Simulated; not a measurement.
# MgO2: single-point calculation

MgO2 (I4/mcm, 6 atoms in the cell), computed with DFT PBEsol, scalar-relativistic, plane waves, PAW, no spin polarisation.

The structure was built on a prototype by a generator; it need not be a known phase.

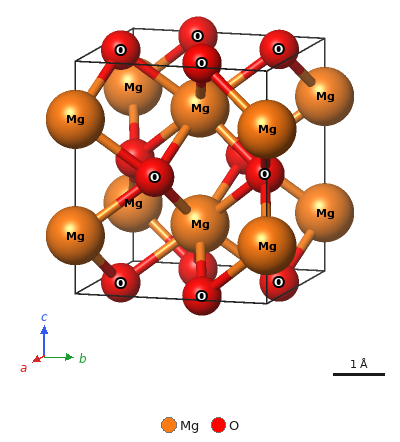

**Figure 1.** The structure (ball-and-stick view of the cell 2 times as large as that of the calculation, set on its symmetry axes, seen slightly off an axis). Near neighbours in the crystal (not all of them lie inside the picture): Mg has 8 O at 1.96 Å; O has 4 Mg at 1.96 Å and 1 O at 1.39 Å.

## Input
```yaml
crystal:
  lattice:
    - [-1.9846407802, 1.9846407802, 2.3411533436]
    - [1.9846407802, -1.9846407802, 2.3411533436]
    - [1.9846407802, 1.9846407802, -2.3411533436]
  atoms:
    - { symbol: Mg, position: [0.25, 0.25, 0.0] }
    - { symbol: Mg, position: [0.75, 0.75, 0.0] }
    - { symbol: O, position: [0.1237500623, 0.6237500623, 0.7475001246] }
    - { symbol: O, position: [0.6237500623, 0.8762499377, 0.5] }
    - { symbol: O, position: [0.8762499377, 0.3762499377, 0.2524998754] }
    - { symbol: O, position: [0.3762499377, 0.1237500623, 0.5] }
basis:
  ecutwfc: 420
kpoints:
  mp_grid: { grid: [8, 8, 8] }
  band_path:
    path:
      - [[0.0, 0.0, 0.0], [0.0, 0.0, 0.5], [0.25, 0.25, 0.25], [0.0, 0.5, 0.0], [0.0, 0.0, 0.0], [0.5, 0.5, -0.5], [0.42965699, 0.57034301, -0.42965699]]
      - [[-0.42965699, 0.42965699, 0.42965699], [0.0, 0.0, 0.0]]
      - [[0.0, 0.0, 0.5], [-0.35931397, 0.35931397, 0.5]]
      - [[0.5, 0.5, -0.35931397], [0.5, 0.5, -0.5]]
    npoints: 12
hamiltonian:
  xc: pbesol
scf:
  occupations: { method: gaussian, width: 0.02 }
  n_extra_bands: 6
output:
  forces: true
  stress: true
  eigenvalues: true
```

Run as:
```bash
dft run input.yaml --threads 2 --pin off --max-ram 5120MiB --backend cpu --events-out ev --progress --plain --runs-dir out
```

## Log
```
scf.n_extra_bands = 6 over 22 filled bands (N_el = 44.0): the run solves 28 bands
Engine: dft, aarch64-unknown-linux-gnu
Pseudopotentials: kind: paw
Pseudopotential: Mg, paw, valence charge 10, recommended cutoff 420 eV (normal), Mg.paw
Pseudopotential: O, paw, valence charge 6, recommended cutoff 420 eV (normal), O.paw
Functional definition: PBEsol
  exchange = pbesol_x
  correlation = pbesol_c
Crystal: 6 atoms, lattice volume = 36.885 Å³
Basis set: ecut = 420 eV, 731 PW (Γ), exchange–correlation on 50×50×50 points (8 copies of the dense FFT grid, shifted against one another)
Bands: 28, of which v1, the nominal top of the filled ones, is band 22 counted from 1 (21 counted from 0)
Symmetry: 16 space group operations
Space group: I4/mcm (ITA 140), of the structure as read, at distance tolerance 3.3e-5 Å
k-points: 59 of 512
Non-local potential: Mg, projectors of the file, l = 0: 3, l = 1: 2, l = 2: 1
Non-local potential: O, projectors of the file, l = 0: 2, l = 1: 2, l = 2: 1
PAW form: soft (Blöchl's): semilocal exchange-correlation on the pseudo side does not see the compensation charge
PAW frozen core: Mg, regenerated for the run's functional, and the local potential with it (the file was generated under x = pbe(κ = 0.804, μ = 0.2195149727645171), c = pbe(β = 0.06672455060314922))
PAW frozen core: O, regenerated for the run's functional, and the local potential with it (the file was generated under x = pbe(κ = 0.804, μ = 0.2195149727645171), c = pbe(β = 0.06672455060314922))
PAW one-centre angular grid: Mg, 110 points (default); XC on 64 Gauss nodes
PAW one-centre angular grid: O, 110 points (default); XC on 64 Gauss nodes
Initial density: superposition of atomic densities (neutral atoms: chi_scale 0, normalization atom), corrected by the library's trained network
Initial wavefunctions: pseudopotential atomic-orbital guess
Functional: x = pbesol(κ = 0.804, μ = 0.12345679012345678), c = pbesol(β = 0.046)
SCF iter   1: F=—  HF=-6063.096661 eV  |F-HF|=—  |Δ(HF+E_count)|=         —  Δρ=2.56e-2  dr2=1.49e-1  ethr=1.77e-3  ⟨swp⟩=6.1  Hψ=7628  notcnv=0
preconditioner: auto → none  [insulator: Δε(μ)=3.869 eV  Ē_g=19.457 eV  σ=0.020 eV  W_gap=1.00  n_scr=14 (ndim 8)  ℏωp=32.4 eV  f_vac=0.000  D(μ)=0.00/eV (n_scr^D=0)  ε∞_Penn≈3.8]
SCF iter   2: F=—  HF=-6063.046603 eV  |F-HF|=—  |Δ(HF+E_count)|=   5.01e-2  Δρ=5.17e-3  dr2=5.15e-3  ethr=3.39e-4  ⟨swp⟩=2.0  Hψ=2762  notcnv=0  defer=96
SCF iter   3: F=—  HF=-6063.045594 eV  |F-HF|=—  |Δ(HF+E_count)|=   1.01e-3  Δρ=1.45e-3  dr2=3.01e-4  ethr=1.17e-5  ⟨swp⟩=2.1  Hψ=2521  notcnv=0  defer=96
SCF iter   4: F=—  HF=-6063.045642 eV  |F-HF|=—  |Δ(HF+E_count)|=   4.79e-5  Δρ=1.44e-4  dr2=2.50e-6  ethr=6.85e-7  ⟨swp⟩=2.7  Hψ=2854  notcnv=0  defer=96
SCF iter   5: F=—  HF=-6063.045654 eV  |F-HF|=—  |Δ(HF+E_count)|=   1.23e-5  Δρ=2.59e-5  dr2=6.07e-8  ethr=5.67e-9  ⟨swp⟩=2.1  Hψ=2680  notcnv=0  defer=96
SCF iter   6: F=-6063.045654 eV  HF=-6063.045654 eV  |F-HF|=9.70e-10  |Δ(HF+E_count)|=   6.34e-8  Δρ=2.80e-6  dr2=1.47e-9  ethr=1.38e-10  ⟨swp⟩=7.0  Hψ=6988  notcnv=0
SCF 1 converged in 6 iterations: F = -6063.045654 eV  dr2 = 1.47e-9
  greatest PAW one-centre occupation: 1.001 electrons in one spin orbital (limit 2), on the Mg atom at site 1 (counted from 0), in its partial waves of l = 1
NSCF: frozen V_eff on 112 k-points
SCF converged after 6 iterations
Free energy (F): -6063.045654 eV
Harris-Foulkes:  -6063.045654 eV  (|F-HF|=9.70e-10)
Internal energy: -6063.045654 eV  (E = F + TS)
E sigma→0 (E₀):  -6063.045654 eV
Fermi energy:    17.202212 eV
--- Per-component energies (eV) ---
  E_band       = -394.670025
  E_kinetic    = 891.376489
  E_local      = -3161.667439  (includes V_loc(G=0)·N_el)
  E_nonlocal   = 388.920075
  E_hartree    = 1070.659563
  E_xc         = -361.483389
  E_vxc        = -465.523950  (∫ρ·V_xc dr)
  E_paw        = -1169.794049  (= ΣΔE_a)
  E_vpaw       = -189.103815  (= ΣTr[D̂ρ^β])
  E_aug_tail   = 0.009530  (compensation charges beyond the density's cutoff)
  E_ewald      = -3721.325309
  E_core_change = 0.258876  (= ΣΔE_core)
  E_smearing   = -0.000000  (= −TS)
  E_closure    = 0.000000  (closes the sum)
  Σ components = -6063.045654   (vs F -6063.045654, Δ=0.00e0)
--- Forces (eV/Å), atoms counted from 1 ---
  atom   1  Mg     0.00000000    -0.00000000     0.00000000
  atom   2  Mg    -0.00000000    -0.00000000    -0.00000000
  atom   3  O     -0.00000026    -0.00000026    -0.00000000
  atom   4  O      0.00000026    -0.00000026     0.00000000
  atom   5  O      0.00000026     0.00000026    -0.00000000
  atom   6  O     -0.00000026     0.00000026    -0.00000000
  max |Σ_I F_I| component: 3.90e-18 eV/Å
--- Stress (GPa, compression-positive) ---
      104.001592      -0.000000       0.000000
       -0.000000     104.001592       0.000000
        0.000000       0.000000     104.018041
  P = ⅓ Tr σ = 104.0071 GPa (1040.071 kbar)
--- Band table (eV; the first three rows and the last of 59) ---
  k-point 0: bands = ["-58.5500", "-58.4763", "-25.7800", "-25.4698", "-25.4698", "-25.4546", "-25.4546", "-25.3748", "-10.8837", "-7.5401", "-1.3814", "-1.3814", "5.9201", "6.1280", "7.2052", "7.7102", "7.7102", "9.5933", "10.3305", "11.2137", "11.2137", "14.6877", "20.6598", "20.6598", "23.5568", "26.6869", "28.5148", "29.2181"]
  k-point 1: bands = ["-58.5488", "-58.4773", "-25.7841", "-25.4740", "-25.4718", "-25.4574", "-25.4529", "-25.3734", "-10.7246", "-7.7097", "-1.4126", "-1.3561", "4.9375", "6.1104", "6.9234", "7.6453", "9.1402", "10.0566", "10.3566", "11.1020", "11.6651", "14.3472", "19.9705", "20.6269", "23.8485", "26.6617", "28.0621", "29.0741"]
  k-point 2: bands = ["-58.5459", "-58.4797", "-25.7940", "-25.5205", "-25.4768", "-25.4487", "-25.4274", "-25.3703", "-10.2988", "-8.0708", "-1.7317", "-1.4866", "4.6347", "6.2920", "6.3899", "7.6676", "10.3205", "10.4751", "10.8399", "11.0832", "12.5524", "13.5252", "19.1640", "20.5357", "24.5170", "26.3036", "27.7388", "28.9667"]
  k-point 58: bands = ["-58.5340", "-58.4902", "-25.8456", "-25.5567", "-25.5567", "-25.3935", "-25.3935", "-25.3577", "-9.2765", "-8.6131", "-2.0797", "-2.0797", "4.0347", "6.9835", "7.2416", "7.9658", "8.0793", "8.0793", "10.9342", "13.5336", "13.5336", "15.2405", "20.4202", "20.4202", "27.2362", "28.0189", "28.3119", "28.5524"]
```

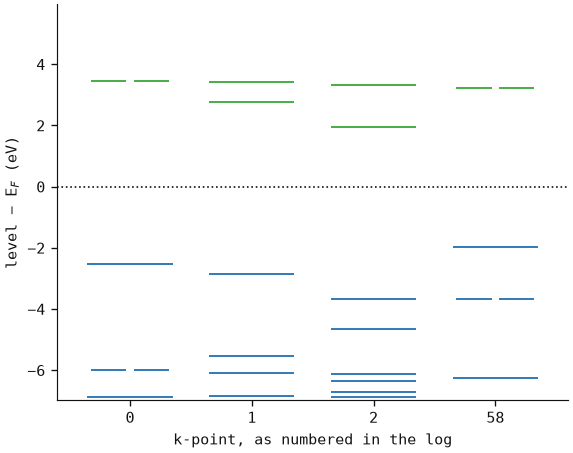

**Figure 2.** Kohn–Sham levels near the Fermi level (dotted) at the few k-points that the log prints; levels within 0.02 eV of each other stand side by side. Among these points the highest filled and lowest empty levels are 3.92 eV apart, which is the gap on the mesh.

## Key numbers

- outcome: converged
- space group (tolerance 0.01 Å): I4/mcm (140)
- electrons treated: 44
- free energy: −6063.0457 eV
- Fermi energy: 17.202 eV
- gap on the k-point mesh: 3.92 eV
- gap on the band path: 3.92 eV
- pressure: 104.01 GPa
- largest force (length of the vector): under 0.001 eV/Å
- hardware: 2 threads of Arm Neoverse V2, 24 GiB of memory available, shared host
- wall time: 2.4 s (CPU time 4.5 s)
- peak memory: 0.32 GiB

The cell is under a pressure of 104 GPa at this level, so it is not at its equilibrium volume.
